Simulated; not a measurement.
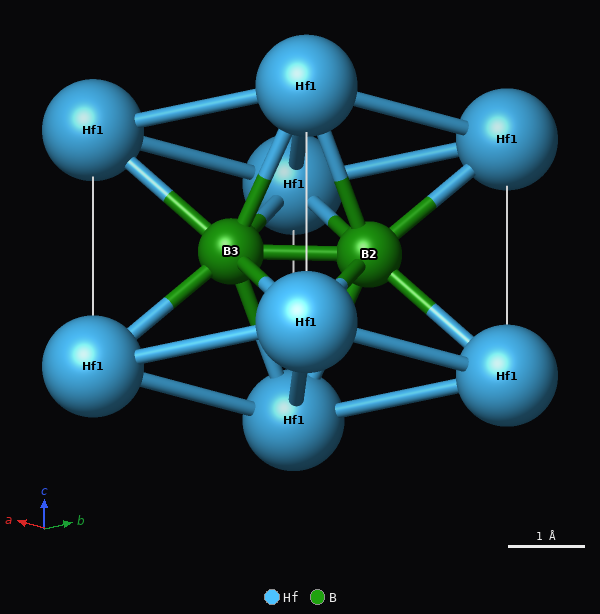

**Figure 1.** The structure as given in the input (ball-and-stick view of the cell of the calculation, seen at an oblique angle; atoms are numbered from 1 in the order of the input).

## Run report: HfB$_{2}$, single-point calculation

- system: HfB$_{2}$ (3 atoms in the cell)
- method: DFT r2SCAN, scalar-relativistic, plane waves, PAW, no spin polarisation

It belongs to a series of runs on one base structure; here: bands on a fine mesh, Fermi surface. Figures and captions count atoms from 1; the log counts them from 0 in places.

### Input
```yaml
crystal:
  lattice:
    - [3.16448151, 0.0, 0.0]
    - [-1.582240755, 2.7405213774, 0.0]
    - [0.0, 0.0, 3.4263805287]
  atoms:
    - { symbol: Hf, position: [0.0, 0.0, 0.0] }
    - { symbol: B, position: [0.3333333333, 0.6666666667, 0.5] }
    - { symbol: B, position: [0.6666666667, 0.3333333333, 0.5] }
basis:
  ecutwfc: 500
  ecutrho_ratio: 4
kpoints:
  mp_grid: { grid: [12, 12, 10] }
hamiltonian:
  xc: r2scan
scf:
  occupations: { method: gaussian, width: 0.05 }
output:
  forces: true
  stress: true
  eigenvalues: true
  eigenstates:
    nscf_kmesh: { grid: [22, 22, 18] }
    de_dk: true
    e_range: [-2.5, 2.5]
  write_density: true
  write_potential: true
  elf: true
  volumetric_format: npy
```

Launched with:
```bash
dft run input.yaml --threads 4 --pin off --max-ram 9216MiB --backend cpu --events-out ev --progress --plain --runs-dir out
```

### Output
```
Engine: dft, x86_64-unknown-linux-gnu
Pseudopotentials: kind: paw
Pseudopotential: Hf, paw, valence charge 26, recommended cutoff 500 eV (meta_gga), Hf.paw
Pseudopotential: B, paw, valence charge 3, recommended cutoff 500 eV (meta_gga), B.paw
Functional definition: r2SCAN
  parameter k0 = 0.174
  parameter k1 = 0.065
  parameter a1 = 4.9479
  exchange = r2scan_x(k0 = k0, k1 = k1, a1 = a1)
  correlation = r2scan_c
Crystal: 3 atoms, lattice volume = 29.715 Å³
Basis set: ecut = 500 eV, 757 PW (Γ), exchange–correlation on 96×96×100 points (64 copies of the dense FFT grid, shifted against one another)
Bands: 20, of which v1, the nominal top of the filled ones, is band 16 counted from 1 (15 counted from 0)
Symmetry: 24 space group operations
Space group: P6/mmm (ITA 191), of the structure as read, at distance tolerance 3.1e-5 Å
k-points: 114 of 1440
Non-local potential: Hf, projectors of the file, l = 0: 3, l = 1: 2, l = 2: 2, l = 3: 3
Non-local potential: B, projectors of the file, l = 0: 2, l = 1: 2, l = 2: 1
PAW form: soft (Blöchl's): semilocal exchange-correlation on the pseudo side does not see the compensation charge
PAW frozen core: Hf, regenerated for the run's functional (the file was generated under x = pbe(κ = 0.804, μ = 0.2195149727645171), c = pbe(β = 0.06672455060314922))
PAW frozen core: B, regenerated for the run's functional (the file was generated under x = pbe(κ = 0.804, μ = 0.2195149727645171), c = pbe(β = 0.06672455060314922))
PAW one-centre angular grid: Hf, 974 points (default); XC on 160 Gauss nodes
PAW one-centre angular grid: B, 302 points (default); XC on 160 Gauss nodes
Initial density: superposition of atomic densities (neutral atoms: chi_scale 0, normalization atom), corrected by the library's trained network
Initial wavefunctions: pseudopotential atomic-orbital guess
Functional: x = r2scan, c = r2scan; τ floored in thin density (d = 2e-4 eV/Å³)
SCF iter   1: F=—  HF=-16049.313221 eV  |F-HF|=—  |Δ(HF+E_count)|=         —  Δρ=8.29e-3  dr2=2.29e-2  dr2_τ=2.53e-1  ethr=1.77e-3  ⟨swp⟩=5.1  Hψ=9157  notcnv=0
preconditioner: auto → none  [insulator: Δε(μ)=0.094 eV  Ē_g=18.370 eV  σ=0.050 eV  W_gap=0.74  n_scr=8 (ndim 8)  ℏωp=37.3 eV  f_vac=0.000  D(μ)=0.19/eV (n_scr^D=0)  ε∞_Penn≈5.1]
SCF iter   2: F=—  HF=-16049.371696 eV  |F-HF|=—  |Δ(HF+E_count)|=   5.85e-2  Δρ=5.04e-3  dr2=9.94e-3  dr2_τ=2.21e-3  ethr=7.17e-5  ⟨swp⟩=2.0  Hψ=5475  notcnv=0  defer=1
SCF iter   3: F=—  HF=-16049.367520 eV  |F-HF|=—  |Δ(HF+E_count)|=   4.18e-3  Δρ=2.50e-3  dr2=8.82e-4  dr2_τ=4.81e-5  ethr=3.11e-5  ⟨swp⟩=2.0  Hψ=4552  notcnv=0  defer=1
SCF iter   4: F=—  HF=-16049.367763 eV  |F-HF|=—  |Δ(HF+E_count)|=   2.42e-4  Δρ=5.67e-4  dr2=5.48e-5  dr2_τ=5.70e-6  ethr=2.75e-6  ⟨swp⟩=2.0  Hψ=3989  notcnv=0  defer=1
SCF iter   5: F=—  HF=-16049.367783 eV  |F-HF|=—  |Δ(HF+E_count)|=   2.04e-5  Δρ=6.41e-5  dr2=6.79e-7  dr2_τ=7.87e-8  ethr=1.71e-7  ⟨swp⟩=2.0  Hψ=3941  notcnv=0  defer=1
SCF iter   6: F=—  HF=-16049.367783 eV  |F-HF|=—  |Δ(HF+E_count)|=   4.28e-7  Δρ=2.88e-5  dr2=1.54e-7  dr2_τ=1.41e-8  ethr=2.12e-9  ⟨swp⟩=2.0  Hψ=3701  notcnv=0  defer=1
SCF iter   7: F=—  HF=-16049.367783 eV  |F-HF|=—  |Δ(HF+E_count)|=   1.49e-7  Δρ=3.82e-6  dr2=4.75e-9  dr2_τ=4.08e-10  ethr=4.81e-10  ⟨swp⟩=2.0  Hψ=3974  notcnv=0  defer=1
SCF iter   8: F=—  HF=-16049.367783 eV  |F-HF|=—  |Δ(HF+E_count)|=   6.00e-9  Δρ=6.58e-7  dr2=7.15e-11  dr2_τ=5.26e-12  ethr=1.48e-11  ⟨swp⟩=2.0  Hψ=3920  notcnv=0  defer=1
SCF iter   9: F=-16049.367783 eV  HF=-16049.367783 eV  |F-HF|=1.09e-11  |Δ(HF+E_count)|=  3.17e-10  Δρ=1.90e-7  dr2=6.02e-12  dr2_τ=2.80e-13  ethr=1.00e-12  ⟨swp⟩=5.9  Hψ=10640  notcnv=0
the search or the solves at the SCF's close seem to have found levels that the self-consistency loop had missed (the run counts 2). By its estimate they hold under 1e-12 electrons; where the run keeps them, the occupations were computed again with them
SCF 1 converged in 9 iterations: F = -16049.367783 eV  dr2 = 6.02e-12
  greatest PAW one-centre occupation: 0.998 electrons in one spin orbital (limit 2), on the Hf atom at site 0 (counted from 0), in its partial waves of l = 3
NSCF: frozen V_eff on 520 k-points
SCF converged after 9 iterations
Free energy (F): -16049.367783 eV
Harris-Foulkes:  -16049.367783 eV  (|F-HF|=1.09e-11)
Internal energy: -16049.367545 eV  (E = F + TS)
E sigma→0 (E₀):  -16049.367664 eV
Entropy (-TS):   -0.000238 eV (-0.079 meV/atom)
Fermi energy:    20.742019 eV
--- Per-component energies (eV) ---
  E_band       = 111.387426
  E_kinetic    = 525.685211
  E_local      = -5269.607286  (includes V_loc(G=0)·N_el)
  E_nonlocal   = -1226.630429
  E_hartree    = 2514.490024
  E_xc         = -348.663546
  E_vxc        = -379.401309  (∫ρ·V_xc dr)
  E_paw        = -7113.016302  (= ΣΔE_a)
  E_vpaw       = 1414.003022  (= ΣTr[D̂ρ^β])
  E_aug_tail   = -0.000004  (compensation charges beyond the density's cutoff)
  E_vtau       = 18.358182  (kinetic-family band-sum trace: ∫τ·v_τ [+ j·A + Jᵃ·Aᵃ] dr)
  E_ewald      = -5131.909850
  E_core_change = 0.284638  (= ΣΔE_core)
  E_smearing   = -0.000238  (= −TS)
  E_closure    = -0.000000  (closes the sum)
  Σ components = -16049.367783   (vs F -16049.367783, Δ=0.00e0)
--- Forces (eV/Å), atoms counted from 1 ---
  atom   1  Hf    -0.00000000    -0.00000000     0.00000000
  atom   2  B      0.00000000    -0.00000000     0.00000000
  atom   3  B      0.00000000     0.00000000     0.00000000
  max |Σ_I F_I| component: 7.40e-17 eV/Å
--- Stress (GPa, compression-positive) ---
       -4.127785       0.000000       0.000000
        0.000000      -4.127785       0.000000
        0.000000       0.000000       4.919545
  P = ⅓ Tr σ = -1.1120 GPa (-11.120 kbar)
--- Band table (eV; the first three rows and the last of 114) ---
  k-point 0: bands = ["-43.0520", "-11.2484", "-10.7975", "-10.7975", "5.9080", "8.5033", "8.5251", "8.5357", "8.5357", "8.5427", "8.5427", "8.6363", "17.3237", "17.3237", "17.5618", "17.7686", "24.7630", "24.7630", "25.3258", "25.5919"]
  k-point 1: bands = ["-43.0511", "-11.2805", "-10.7950", "-10.7950", "6.0760", "8.5015", "8.5251", "8.5381", "8.5381", "8.5401", "8.5401", "8.6363", "16.2669", "17.4362", "17.4362", "19.0117", "23.5586", "23.5586", "25.3072", "25.3072"]
  k-point 2: bands = ["-43.0488", "-11.3634", "-10.7886", "-10.7886", "6.5532", "8.4984", "8.5251", "8.5335", "8.5335", "8.5445", "8.5445", "8.6363", "14.8410", "17.7659", "17.7659", "20.3389", "22.3189", "22.3189", "24.3477", "24.3477"]
  k-point 113: bands = ["-42.9893", "-11.3695", "-11.2694", "-11.2694", "8.5064", "8.5064", "8.5311", "8.5376", "8.5376", "8.5577", "8.6105", "10.7883", "10.7883", "14.7600", "17.0542", "17.0542", "25.6901", "26.1184", "27.7679", "27.7679"]
--- Fermi surface from the table of eigenstates, both spin states counted (twice the sheets' area in a run without spin) ---
  How far the three rows differ hints at the mesh's error and does not bound it.
  reading                E - E_F (eV)   area (Å⁻²)  resistivity times mean free path along x, y, z (Ω·m²), under one mean free path over the surface
  by tetrahedra               -0.0271       13.105  2.2171e-15  2.2171e-15  2.6044e-15
  by the states' slopes  not read: the table lacks a row of a band that the level cuts (widen output.eigenstates.e_range, raise output.eigenstates.top_band)
  on every second point        0.0777        8.010  3.5423e-15  3.5423e-15  4.5152e-15
```

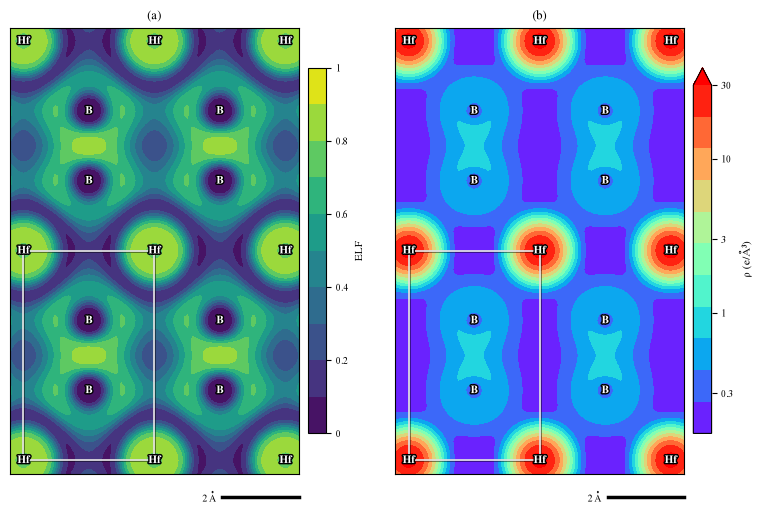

**Figure 2.** (a) ELF; (b) valence electron density on the (110) plane of the conventional cell. B–B (1.83 Å): ρ is about 0.73 e/Å³ halfway, a local maximum along the line; the ELF peaks at about 0.85 between the atoms (a covalent bond). Hf–B (2.50 Å): ρ at the midpoint is about 0.33 e/Å³; the ELF is about 0.15 at the midpoint; a polar contact without a shared pair, in a metal. Away from the nuclei the density in this plane falls to 0.17 e/Å³ at its lowest. The strong features right at Hf lie inside the PAW spheres (semicore, d or f shells) and say nothing about bonding. Core electrons are frozen (PAW), so the fields are smoothed inside the atomic spheres.

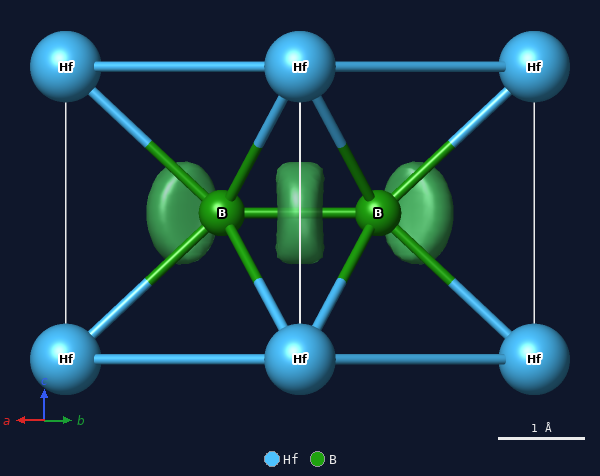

**Figure 3.** Isosurface of the ELF at 0.75 (green), seen along [110]. Core shells and regions of very low density are left out. Sticks mark near contacts. The outline is the cell set on symmetry axes. Along the contacts the grid gives the following. Hf–B (2.50 Å): the ELF is about 0.15 at the midpoint; a polar contact without a shared pair, in a metal.

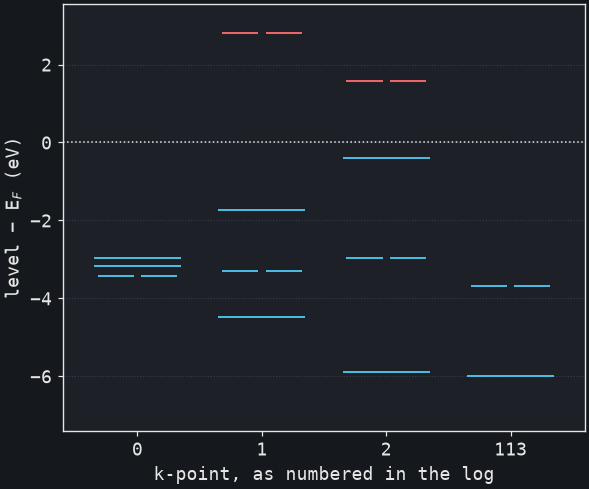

**Figure 4.** Kohn–Sham levels near the Fermi level (dotted) at the few k-points that the log prints; levels within 0.02 eV of each other stand side by side. The system is metallic on the full mesh.

### Key numbers

- outcome: converged
- space group (tolerance 0.01 Å): P6/mmm (191)
- electrons treated: 32
- free energy: −16049.3678 eV
- Fermi energy: 20.742 eV
- gap on the k-point mesh: none (metallic)
- pressure: −1.11 GPa
- largest force (length of the vector): under 0.001 eV/Å
- hardware: 4 threads of Intel Xeon (Granite Rapids), 32 GiB of memory available, shared host
- wall time: 3.6 s (CPU time 13 s)
- peak memory: 0.55 GiB

### Notes

Spin–orbit coupling is left out, which matters for Hf.
